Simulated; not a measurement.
**1T-PbClBr monolayer in a perpendicular field**

Aim: how the 1T-PbClBr monolayer screens a field along its normal, and what the field does to its bands. A positive field points along +c.

Calculated with an electronic-structure code; plane-wave DFT, PBE-D3(BJ), built-in PAW.

**1. The starting structure**

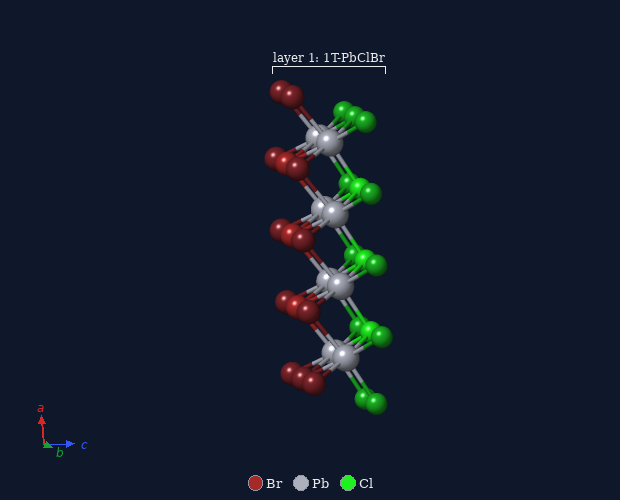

Start, viewed from the side, with the c axis across the page; bromine red, lead light grey, chlorine green. 3×1×1 cells are drawn. Some periodic images of atoms are drawn too.

The cell holds 3 atoms: 1 Br, 1 Pb and 1 Cl. Its edges and angles: a = 3.500 Å, b = 3.500 Å, c = 36.992 Å, α = 90.0°, β = 90.0°, γ = 120.0°. Vacuum lies along c.

As a file:

```cif
data_structure
_symmetry_space_group_name_H-M 'P 1'
_symmetry_Int_Tables_number 1
_cell_length_a 3.4997
_cell_length_b 3.4997
_cell_length_c 36.9918
_cell_angle_alpha 90.000
_cell_angle_beta 90.000
_cell_angle_gamma 120.000
_cell_volume 392.38
loop_
_atom_site_label
_atom_site_type_symbol
_atom_site_fract_x
_atom_site_fract_y
_atom_site_fract_z
_atom_site_occupancy
Br1 Br 0.66667 0.33333 0.45956 1
Pb2 Pb 0.00000 0.00000 0.50409 1
Cl3 Cl 0.33333 0.66667 0.54044 1
```

**2. Relaxing the slab**

The starting cell is a guess, so the in-plane lattice and the atoms are relaxed first, with the slab cut off from its images along the normal.

Input file input.yaml:

```yaml
crystal:
  lattice:
    - [3.499742, 0.0, 0.0]
    - [-1.749871, 3.0308654787, 0.0]
    - [0.0, 0.0, 36.9918058107]
  atoms:
    - { symbol: Br, position: [0.6666666667, 0.3333333333, 0.459561236] }
    - { symbol: Pb, position: [0.0, 0.0, 0.5040937073] }
    - { symbol: Cl, position: [0.3333333333, 0.6666666667, 0.540438764] }
  periodic: [true, true, false]
kpoints:
  mp_grid: { grid: [12, 12, 1] }
hamiltonian:
  xc: pbe
  dispersion: d3bj
scf:
  occupations: { method: fermi_dirac, width: 0.05 }
  convergence: { dr2_threshold: 1.0e-09 }
relax:
  f_tol: 0.004
  max_steps: 90
  cell: {}
output:
  write_potential: true
  write_density: true
  volumetric_format: npy
```

Run with:

```bash
$ dft run input.yaml --threads 2 --pin off --max-ram 3072MiB --backend cpu --events-out ev --progress --plain --runs-dir out
```

Numbers of over 12 decimals in the logs are rounded to 6 here.

The log of the run:

```text
Warning: relax.cell: scf.convergence.dr2_threshold = 1e-9 eV is looser than the 1.77738787723e-10 eV advised for a relaxation that steers and ends on the stress (1e-10 eV for each atom of the cell: 3, times the square of relax.cell.stress_2d_tol = 0.05 N/m over 13.0 Å (the atoms' height at the walk's start and 5 Å past either face), 3.849e-2 GPa, over a crystal's default 0.05). What an SCF threshold leaves in a stress goes as its square root, and in the free energy as the threshold itself, and one threshold admits the most on a small cell: [figures from the program's tests cut] Set scf.convergence.dr2_threshold to 1.77738787723e-10 eV or tighter. [rest of the remark cut]
Engine: dft, x86_64-unknown-linux-gnu
Pseudopotentials: kind: paw
Pseudopotential: Br, paw, valence charge 7, recommended cutoff 420 eV (normal), Br.paw
Pseudopotential: Pb, paw, valence charge 14, recommended cutoff 420 eV (normal), Pb.paw
Pseudopotential: Cl, paw, valence charge 7, recommended cutoff 420 eV (normal), Cl.paw
Functional definition: PBE
  parameter kappa = 0.804
  parameter beta = 0.066725
  exchange = pbe_x(kappa = kappa, mu = beta*pi^2/3)
  correlation = pbe_c(beta = beta)
Crystal: 3 atoms, lattice volume = 392.381 Å³
Basis set: ecut = 420 eV, 7629 PW (Γ), exchange–correlation on 48×48×500 points (8 copies of the dense FFT grid, shifted against one another)
Bands: 18, of which v1, the nominal top of the filled ones, is band 14 counted from 1 (13 counted from 0)
Symmetry: 6 space group operations
Space group: P3m1 (ITA 156), of the structure as read, at distance tolerance 7.3e-5 Å
k-points: 19 of 144 (time reversal used)
Non-local potential: Br, projectors of the file, l = 0: 2, l = 1: 2, l = 2: 2
Non-local potential: Pb, projectors of the file, l = 0: 2, l = 1: 2, l = 2: 2, l = 3: 2
Non-local potential: Cl, projectors of the file, l = 0: 2, l = 1: 2, l = 2: 2
PAW form: soft (Blöchl's): semilocal exchange-correlation on the pseudo side does not see the compensation charge
PAW one-centre angular grid: Br, 110 points (default); XC on 64 Gauss nodes
PAW one-centre angular grid: Pb, 590 points (default); XC on 64 Gauss nodes
PAW one-centre angular grid: Cl, 110 points (default); XC on 64 Gauss nodes
Initial density: superposition of atomic densities (neutral atoms: chi_scale 0, normalization atom), corrected by the library's trained network
Initial wavefunctions: pseudopotential atomic-orbital guess
Functional: x = pbe(κ = 0.804, μ = 0.219515), c = pbe(β = 0.066725)
SCF iter   1: F=—  HF=-15768.155978 eV  |F-HF|=—  |Δ(HF+E_count)|=         —  Δρ=1.60e-3  dr2=1.94e-2  ethr=1.77e-3  ⟨swp⟩=19.4  Hψ=4283  notcnv=0
preconditioner: auto → Resta (q_TF=auto, 1.757 Å⁻¹)  ε∞=1.4  [insulator: Δε(μ)=2.136 eV  Ē_g=15.571 eV  σ=0.050 eV  W_gap=1.00  n_scr=20 (ndim 8)  ℏωp=9.9 eV  f_vac=0.809  D(μ)=0.00/eV (n_scr^D=0)  ε∞_Penn≈1.4  vacuum switching on, ρ_ref=1.8e-2 e/Å³]
SCF iter   2: F=—  HF=-15768.154964 eV  |F-HF|=—  |Δ(HF+E_count)|=   1.01e-3  Δρ=1.04e-3  dr2=2.12e-2  ethr=6.92e-5  ⟨swp⟩=4.7  Hψ=1217  notcnv=0
SCF iter   3: F=—  HF=-15768.154735 eV  |F-HF|=—  |Δ(HF+E_count)|=   2.29e-4  Δρ=8.62e-4  dr2=1.69e-2  ethr=6.92e-5  ⟨swp⟩=5.0  Hψ=844  notcnv=0
SCF iter   4: F=—  HF=-15768.153182 eV  |F-HF|=—  |Δ(HF+E_count)|=   1.55e-3  Δρ=3.34e-4  dr2=1.10e-3  ethr=6.04e-5  ⟨swp⟩=2.9  Hψ=504  notcnv=0
SCF iter   5: F=—  HF=-15768.153156 eV  |F-HF|=—  |Δ(HF+E_count)|=   2.54e-5  Δρ=9.70e-5  dr2=7.14e-5  ethr=3.92e-6  ⟨swp⟩=3.1  Hψ=759  notcnv=0
SCF iter   6: F=—  HF=-15768.153207 eV  |F-HF|=—  |Δ(HF+E_count)|=   5.10e-5  Δρ=2.87e-5  dr2=3.99e-6  ethr=2.55e-7  ⟨swp⟩=3.5  Hψ=856  notcnv=0
SCF iter   7: F=—  HF=-15768.153210 eV  |F-HF|=—  |Δ(HF+E_count)|=   3.03e-6  Δρ=1.84e-5  dr2=2.46e-6  ethr=1.42e-8  ⟨swp⟩=3.2  Hψ=824  notcnv=0
SCF iter   8: F=—  HF=-15768.153193 eV  |F-HF|=—  |Δ(HF+E_count)|=   1.78e-5  Δρ=8.58e-6  dr2=8.01e-7  ethr=8.78e-9  ⟨swp⟩=2.2  Hψ=635  notcnv=0
SCF iter   9: F=—  HF=-15768.153192 eV  |F-HF|=—  |Δ(HF+E_count)|=   1.59e-7  Δρ=1.84e-6  dr2=3.08e-8  ethr=2.86e-9  ⟨swp⟩=3.2  Hψ=695  notcnv=0
SCF iter  10: F=—  HF=-15768.153192 eV  |F-HF|=—  |Δ(HF+E_count)|=   7.41e-9  Δρ=3.96e-7  dr2=1.14e-9  ethr=1.10e-10  ⟨swp⟩=3.3  Hψ=813  notcnv=0
SCF iter  11: F=-15768.153192 eV  HF=-15768.153192 eV  |F-HF|=0.00e0  |Δ(HF+E_count)|=  3.46e-11  Δρ=8.43e-8  dr2=6.36e-11  ethr=3.57e-12  ⟨swp⟩=12.7  Hψ=3077  notcnv=0
SCF 1 converged in 11 iterations: F = -15768.153192 eV  dr2 = 6.36e-11
  greatest PAW one-centre occupation: 0.985 electrons in one spin orbital (limit 2), on the Pb atom at site 1 (counted from 0), in its partial waves of l = 2
relax step   1: F+E_penalty+E_count = -15768.15319235 eV  Δ(F+E_penalty+E_count) = +0.000e0 eV  max|allowed force component| = 6.796e0 eV/Å  Δτ_max = 0.0000 Å  P = +32.634 N/m  Ω = 392.381 Å³  fix = [c, alpha, beta]  reactions: c +0.000 N/m  (11 SCF iters, accepted)
Crystal: 3 atoms, lattice volume = 402.806 Å³
Basis set: ecut = 420 eV, 7749 PW (Γ), exchange–correlation on 48×48×500 points (8 copies of the dense FFT grid, shifted against one another)
Initial density: handed on by an earlier stage of this run
Initial wavefunctions: those handed on with the density
iter 1 solved again at ethr=5.34e-4 eV; its pass at ethr=3.10e-3 eV (dr2=1.49e-1 eV) is discarded
SCF iter   1: F=—  HF=-15770.492664 eV  |F-HF|=—  |Δ(HF+E_count)|=         —  Δρ=3.23e-3  dr2=1.47e-1  ethr=5.34e-4  ⟨swp⟩=1.9  Hψ=3183  notcnv=0
preconditioner: auto → Resta (q_TF=auto, 1.749 Å⁻¹)  ε∞=1.4  [insulator: Δε(μ)=2.649 eV  Ē_g=14.901 eV  σ=0.050 eV  W_gap=1.00  n_scr=20 (ndim 8)  ℏωp=9.8 eV  f_vac=0.802  D(μ)=0.00/eV (n_scr^D=0)  ε∞_Penn≈1.4  vacuum switching on, ρ_ref=1.6e-2 e/Å³]
SCF iter   2: F=—  HF=-15770.465938 eV  |F-HF|=—  |Δ(HF+E_count)|=   2.67e-2  Δρ=1.63e-3  dr2=4.96e-2  ethr=5.26e-4  ⟨swp⟩=4.5  Hψ=726  notcnv=0
SCF iter   3: F=—  HF=-15770.459865 eV  |F-HF|=—  |Δ(HF+E_count)|=   6.07e-3  Δρ=9.91e-4  dr2=1.92e-2  ethr=1.77e-4  ⟨swp⟩=4.3  Hψ=786  notcnv=0
SCF iter   4: F=—  HF=-15770.457750 eV  |F-HF|=—  |Δ(HF+E_count)|=   2.11e-3  Δρ=5.94e-4  dr2=9.47e-4  ethr=6.86e-5  ⟨swp⟩=2.6  Hψ=528  notcnv=0
SCF iter   5: F=—  HF=-15770.457990 eV  |F-HF|=—  |Δ(HF+E_count)|=   2.39e-4  Δρ=1.98e-4  dr2=1.57e-4  ethr=3.38e-6  ⟨swp⟩=3.1  Hψ=720  notcnv=0
SCF iter   6: F=—  HF=-15770.458014 eV  |F-HF|=—  |Δ(HF+E_count)|=   2.45e-5  Δρ=5.39e-5  dr2=7.49e-6  ethr=5.60e-7  ⟨swp⟩=3.1  Hψ=667  notcnv=0
SCF iter   7: F=—  HF=-15770.458009 eV  |F-HF|=—  |Δ(HF+E_count)|=   4.95e-6  Δρ=1.07e-5  dr2=3.70e-7  ethr=2.67e-8  ⟨swp⟩=3.5  Hψ=778  notcnv=0
[...]
relax step   5: F+E_penalty+E_count = -15772.54404316 eV  Δ(F+E_penalty+E_count) = -1.933e-1 eV  max|allowed force component| = 2.459e-2 eV/Å  Δτ_max = 0.0452 Å  P = +1.658 N/m  Ω = 523.843 Å³  energy of the carried Pulay correction = -2.915e-3 eV  fix = [c, alpha, beta]  reactions: c +0.000 N/m  (9 SCF iters, accepted)
relax step   6: F+E_penalty+E_count = -15772.60683585 eV  Δ(F+E_penalty+E_count) = -6.279e-2 eV  max|allowed force component| = 1.160e-1 eV/Å  Δτ_max = 0.0781 Å  P = -0.209 N/m  Ω = 569.260 Å³  energy of the carried Pulay correction = -3.740e-3 eV  fix = [c, alpha, beta]  reactions: c -0.000 N/m  (9 SCF iters, accepted)
relax step   7: F+E_penalty+E_count = -15772.60853664 eV  Δ(F+E_penalty+E_count) = -1.701e-3 eV  max|allowed force component| = 6.978e-2 eV/Å  Δτ_max = 0.0118 Å  P = -0.117 N/m  Ω = 569.774 Å³  energy of the carried Pulay correction = -3.749e-3 eV  fix = [c, alpha, beta]  reactions: c -0.000 N/m  (7 SCF iters, accepted)
relax step   8: F+E_penalty+E_count = -15772.60940262 eV  Δ(F+E_penalty+E_count) = -8.660e-4 eV  max|allowed force component| = 5.048e-3 eV/Å  Δτ_max = 0.0171 Å  P = +0.003 N/m  Ω = 570.701 Å³  energy of the carried Pulay correction = -3.765e-3 eV  fix = [c, alpha, beta]  reactions: c +0.000 N/m  (8 SCF iters, accepted)
relax step   9: F+E_penalty+E_count = -15772.60940318 eV  Δ(F+E_penalty+E_count) = -5.536e-7 eV  max|allowed force component| = 4.073e-4 eV/Å  Δτ_max = 0.0004 Å  P = -0.000 N/m  Ω = 570.773 Å³  energy of the carried Pulay correction = -3.766e-3 eV  fix = [c, alpha, beta]  reactions: c -0.000 N/m  (5 SCF iters, accepted)
relax step  10: F+E_penalty+E_count = -15772.65819593 eV  Δ(F+E_penalty+E_count) = -4.879e-2 eV  max|allowed force component| = 6.791e-4 eV/Å  Δτ_max = 0.0000 Å  P = +0.742 N/m  Ω = 570.773 Å³  fix = [c, alpha, beta]  reactions: c +0.000 N/m  stress off target by 7.42e-1 N/m on what of the cell is left free  SCF on the basis re-selected at this cell (its energy is not comparable with the rows above)  (8 SCF iters)
relax step  11: F+E_penalty+E_count = -15772.67731171 eV  Δ(F+E_penalty+E_count) = -1.912e-2 eV  max|allowed force component| = 1.195e-2 eV/Å  Δτ_max = 0.0483 Å  P = +0.289 N/m  Ω = 592.920 Å³  energy of the carried Pulay correction = -2.901e-4 eV  fix = [c, alpha, beta]  reactions: c +0.000 N/m  (8 SCF iters, accepted)
relax step  12: F+E_penalty+E_count = -15772.68148386 eV  Δ(F+E_penalty+E_count) = -4.172e-3 eV  max|allowed force component| = 3.702e-3 eV/Å  Δτ_max = 0.0382 Å  P = +0.009 N/m  Ω = 609.158 Å³  energy of the carried Pulay correction = -5.099e-4 eV  fix = [c, alpha, beta]  reactions: c +0.000 N/m  (8 SCF iters, accepted)
iter 1 solved again at ethr=1.47e-6 eV; its pass at ethr=3.10e-3 eV (dr2=4.11e-4 eV) is discarded
SCF iter   1: F=—  HF=-15772.681803 eV  |F-HF|=—  |Δ(HF+E_count)|=         —  Δρ=2.80e-5  dr2=9.06e-7  ethr=1.47e-6  ⟨swp⟩=4.6  Hψ=4223  notcnv=0
eigensolver tolerance schedule: the retry pair's looser diagonalisation over-reported the residual by 452.54 of it (diagonalisation noise at 0.27 of the residual, at the tolerance the schedule requests for it); recorded, not acted on — ethr = c·dr2/N_el stays at c = 1.0e-1
preconditioner: auto → Resta (q_TF=auto, 1.633 Å⁻¹)  ε∞=1.3  [insulator: Δε(μ)=2.984 eV  Ē_g=13.843 eV  σ=0.050 eV  W_gap=1.00  n_scr=18 (ndim 8)  ℏωp=8.0 eV  f_vac=0.812  D(μ)=0.00/eV (n_scr^D=0)  ε∞_Penn≈1.3  vacuum switching on, ρ_ref=1.4e-2 e/Å³]
SCF iter   2: F=—  HF=-15772.681910 eV  |F-HF|=—  |Δ(HF+E_count)|=   1.08e-4  Δρ=1.28e-5  dr2=1.55e-7  ethr=3.23e-9  ⟨swp⟩=3.9  Hψ=1001  notcnv=0
SCF iter   3: F=—  HF=-15772.681940 eV  |F-HF|=—  |Δ(HF+E_count)|=   2.99e-5  Δρ=3.30e-6  dr2=4.79e-8  ethr=5.53e-10  ⟨swp⟩=2.5  Hψ=600  notcnv=0
SCF iter   4: F=—  HF=-15772.681944 eV  |F-HF|=—  |Δ(HF+E_count)|=   3.45e-6  Δρ=1.34e-6  dr2=4.46e-8  ethr=1.71e-10  ⟨swp⟩=3.5  Hψ=693  notcnv=0
SCF iter   5: F=-15772.681945 eV  HF=-15772.681944 eV  |F-HF|=2.09e-7  |Δ(HF+E_count)|=   6.13e-7  Δρ=4.61e-7  dr2=7.84e-10  ethr=3.57e-12  ⟨swp⟩=15.5  Hψ=3397  notcnv=0
SCF 13 converged in 5 iterations: F = -15772.681945 eV  dr2 = 7.84e-10
relax step  13: F+E_penalty+E_count = -15772.68194451 eV  Δ(F+E_penalty+E_count) = -4.606e-4 eV  max|allowed force component| = 3.745e-3 eV/Å  Δτ_max = 0.0000 Å  P = +0.008 N/m  Ω = 609.158 Å³  fix = [c, alpha, beta]  reactions: c +0.000 N/m  stress off target by 7.56e-3 N/m on what of the cell is left free  SCF on the basis re-selected at this cell (its energy is not comparable with the rows above)  (5 SCF iters)
basis re-selected at this cell: Δ(F+E_penalty+E_count) = -4.606e-4 eV, ΔP = -0.002 N/m vs the last step (what re-selecting the basis moved, of the pressure what is left beyond the Pulay correction that the steps carried, after the strain that the cell walked since its last selection, with what the two solves' SCF thresholds leave and, on support functions, any second-order correction that the steps lacked; it is no m [...]
WARN: The output density's exchange-correlation potential varies sharply where the density is thin. Do not read a vacuum level from v_tot or v_xc, or from such a field of the output density. On a cell that repeats whose density bears no net charge and no dipole along the vacuum's axis use v_es (v_loc + v_h of the components); under efield.dipole_correction with no amplitude use v_es + v_field, which holds any externa [...]
SCF converged after 5 iterations
Free energy (F): -15772.681945 eV
Harris-Foulkes:  -15772.681944 eV  (|F-HF|=2.09e-7)
Internal energy: -15772.681945 eV  (E = F + TS)
E sigma→0 (E₀):  -15772.681945 eV
Fermi energy:    -5.604647 eV
--- Per-component energies (eV) ---
  E_band       = -438.102758
  E_kinetic    = 579.307807
  E_local      = -35324.261265  (includes V_loc(G=0)·N_el)
  E_nonlocal   = 448.699414
  E_hartree    = 17276.300478
  E_xc         = -592.278032
  E_vxc        = -357.439702  (∫ρ·V_xc dr)
  E_paw        = -13307.930708  (= ΣΔE_a)
  E_vpaw       = -337.008911  (= ΣTr[D̂ρ^β])
  E_aug_tail   = 0.000136  (compensation charges beyond the density's cutoff)
  E_ewald      = 15147.958219
  E_disp       = -0.477993  (pairwise vdW)
  E_smearing   = -0.000000  (= −TS)
  E_closure    = -0.000000  (closes the sum)
  Σ components = -15772.681945   (vs F -15772.681945, Δ=0.00e0)
--- Forces (eV/Å), atoms counted from 1 ---
  atom   1  Br     0.00000000     0.00000000     0.00258463
  atom   2  Pb     0.00000000     0.00000000     0.00115911
  atom   3  Cl     0.00000000    -0.00000000    -0.00374506
  max |Σ_I F_I| component: 1.33e-6 eV/Å
--- 2D stress c σ (N/m, compression-positive) ---
        0.007555       0.000000       0.000000
        0.000000       0.007555      -0.000000
        0.000000      -0.000000       0.000000
  P = ½ c Tr σ = 0.0076 N/m
--- Band table (eV; the first three rows and the last of 19) ---
  k-point 0: bands = [... 10 lower, -8.2885, -7.9451, -7.9451, -7.5987, -4.1849, -2.5156, -2.5156, -0.6128]
  k-point 1: bands = [... 10 lower, -8.2833, -8.0991, -7.9547, -7.4752, -4.0048, -2.6476, -2.4578, -0.4684]
  k-point 2: bands = [... 10 lower, -8.4380, -8.2081, -7.9811, -7.3242, -3.6369, -2.7742, -2.3121, -0.2122]
  k-point 18: bands = [... 10 lower, -9.3051, -8.2501, -8.1267, -7.1691, -2.4273, -2.3090, -1.9070, 1.3129]
--- Relaxed structure (11 steps of the walk, 11 accepted, 2 SCFs on fresh bases) ---
  F+E_penalty+E_count = -15772.68194451 eV   max|allowed force component| = 3.745e-3 eV/Å   (the final SCF, on the basis selected at the relaxed cell)
  cell:  # Å, volume = 609.1578 Å³
    - [4.360606, 0.0, 0]
    - [-2.180303, 3.776395, 0]
    - [0, 0, 36.9918058107]
  atoms:
    - { symbol: Br, position: [0.666667, 0.333333, 0.456706] }
    - { symbol: Pb, position: [0, 0, 0.503533] }
    - { symbol: Cl, position: [0.333333, 0.666667, 0.543855] }
```

Run time: 81 s. Hardware: 2 threads of AMD EPYC 7R43, shared host; peak memory 0.82 GiB; 2.6 min of CPU time.

Relaxation path:

| step | energy less that of the first step (eV) | largest force component (eV/Å) | volume (Å³) |
| --- | --- | --- | --- |
| 1 | 0.0000 | 6.7960 | 392.38 |
| 2 | -2.3048 | 3.9932 | 402.81 |
| 3 | -3.7799 | 1.0628 | 439.14 |
| 4 | -4.1976 | 0.2908 | 480.54 |
| 5 | -4.3909 | 0.0246 | 523.84 |
| 6 | -4.4536 | 0.1160 | 569.26 |
| 7 | -4.4553 | 0.0698 | 569.77 |
| 8 | -4.4562 | 0.0050 | 570.70 |
| 9 | -4.4562 | 0.0004 | 570.77 |
| 10* | -4.5050 | 0.0007 | 570.77 |
| 11 | -4.5241 | 0.0119 | 592.92 |
| 12 | -4.5283 | 0.0037 | 609.16 |
| 13* | -4.5288 | 0.0037 | 609.16 |

Relaxation steps marked * repeat the geometry before them on a plane-wave basis chosen anew for their cell, so energy and pressure can jump there.

The run keeps the 6 symmetry operations that it works with, so distortions that break them were not tested.

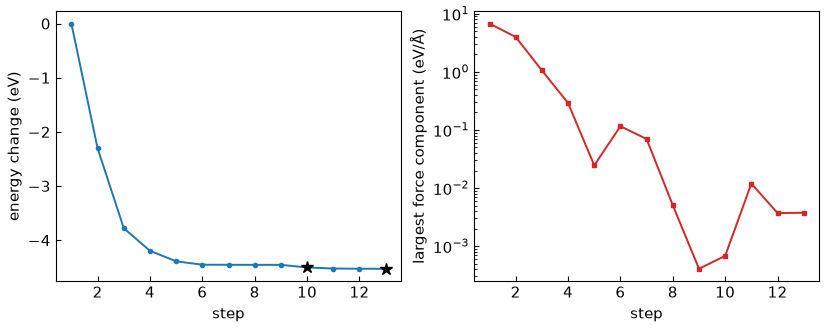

Energy and largest force along the relaxation. Stars mark steps on a basis chosen anew.

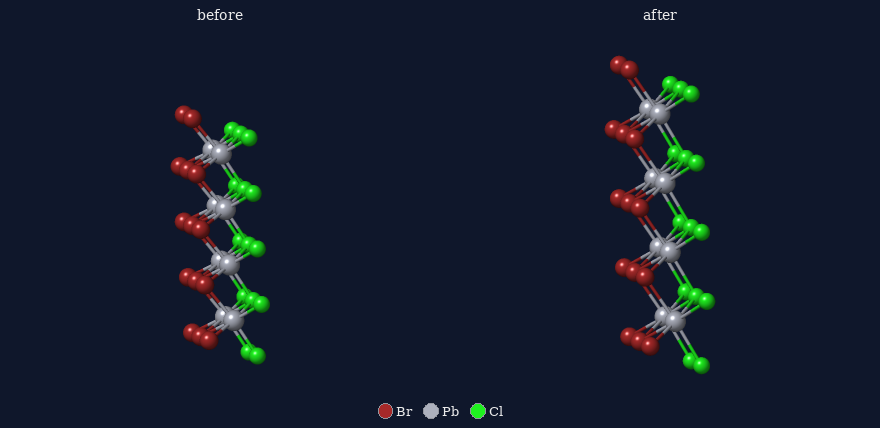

Before and after, at one scale.

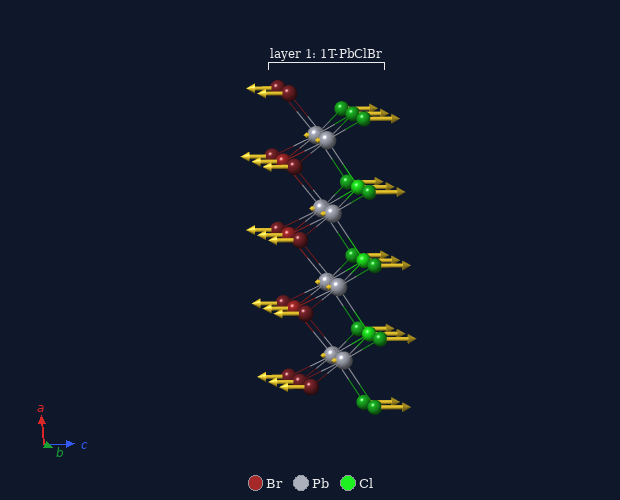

Displacements in the relaxation, exaggerated, measured against the changing cell; the longest in the cell stands for 0.13 Å. 3×1×1 cells are drawn. Some periodic images of atoms are drawn too.

| cell as run | before | after | change |
| --- | --- | --- | --- |
| a (Å) | 3.500 | 4.361 | +24.6 % |
| b (Å) | 3.500 | 4.361 | +24.6 % |

The atoms that moved most (Å, along periodic axes as changes of fractional coordinates times the final cell, across vacuum about the mean position):

| atom | dx | dy | dz | length |
| --- | --- | --- | --- | --- |
| Cl3 | 0.000 | 0.000 | 0.126 | 0.126 |
| Br1 | 0.000 | 0.000 | -0.106 | 0.106 |
| Pb2 | 0.000 | 0.000 | -0.021 | 0.021 |

The relaxed structure:

```cif
data_structure
_symmetry_space_group_name_H-M 'P 1'
_symmetry_Int_Tables_number 1
_cell_length_a 4.3606
_cell_length_b 4.3606
_cell_length_c 36.9918
_cell_angle_alpha 90.000
_cell_angle_beta 90.000
_cell_angle_gamma 120.000
_cell_volume 609.16
loop_
_atom_site_label
_atom_site_type_symbol
_atom_site_fract_x
_atom_site_fract_y
_atom_site_fract_z
_atom_site_occupancy
Br1 Br 0.66667 0.33333 0.45671 1
Pb2 Pb 0.00000 0.00000 0.50353 1
Cl3 Cl 0.33333 0.66667 0.54385 1
```

This step gave:

```
gap on the k-mesh : 2.984 eV
```

The lattice constant a goes from 3.500 to 4.361 Å.

(Part 1 of 2 ends here.)

[Logs are printed without paths, hosts, clocks, repeated set-up lines and the standing remarks that a program may print on its own settings, such as how far it seeks lower states.]

[Hosts, paths, dates, database ids (printed as entryN), source tags and the programs' standing remarks are cut or masked in the printed files.]

[Maps of the electrostatic potential energy from the program leave out the sawtooth potential of an applied field or a dipole correction, so their vacuum need not be flat; planar profiles and work functions include it.]
